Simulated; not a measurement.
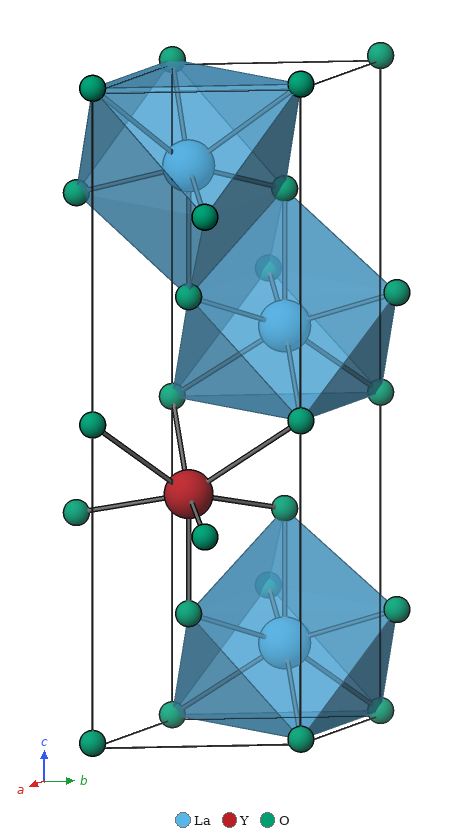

Polyhedral representation of a periodic structure, projected slightly off an axis. The conventional unit cell is outlined; an atom on or near a face, edge or corner is repeated at each equivalent position. Some neighbours outside the box are added.

La3YO6, space group P3m1 (No. 156), a = 3.880 Å, b = 3.880 Å, c = 12.227 Å, α = 90.00°, β = 90.00°, γ = 120.00°. Starting structure: a structure type filled with these elements by a generator (whether the compound takes this form wasn't checked). Earlier steps of the study may have refined or changed the cell and positions. It went into a calculation with the program.

This one geometry was computed with an electronic-structure code (DFT, plane waves, PAW) at three levels of theory: r2SCAN, PBE and PBEsol.

**Which level gives the highest pressure at this volume, and what does that say about its equilibrium volume?**

Highest: PBE (0.0 GPa), which points to the largest equilibrium volume. Lowest, with the smallest volume: PBEsol (-4.9 GPa). Levels within 0.5 GPa of each other can't be told apart.

**How does the band gap change with the level of theory?**

PBEsol: a gap of 3.82 eV, indirect; PBE: a gap of 3.89 eV, indirect; r2SCAN: a gap of 4.33 eV, indirect.

**Collect the results in a table.**

| level | cutoff (eV) | k-mesh of the run's cell | gap (eV) | pressure (GPa) |
| --- | --- | --- | --- | --- |
| r2SCAN | 500 | 6×6×2 | 4.33 | -1.6 |
| PBE | 420 | 6×6×2 | 3.89 | 0.0 |
| PBEsol | 420 | 6×6×2 | 3.82 | -4.9 |

Gaps are taken on the k-mesh, the band path or extra points of each run.

Wall-clock times with 10 atoms in the input: PBE single point, 2 min; PBEsol single point, 2.8 min; r2SCAN single point, 3.2 min. They ran on one thread of Intel Xeon Platinum 8488C (Sapphire Rapids). Launch command: `dft run input.yaml --threads 1 --pin off --max-ram 2560MiB --backend cpu --events-out ev --progress --plain --runs-dir out`. Each time covers all that its run computed. The hosts were shared with other jobs. The program was a development build.
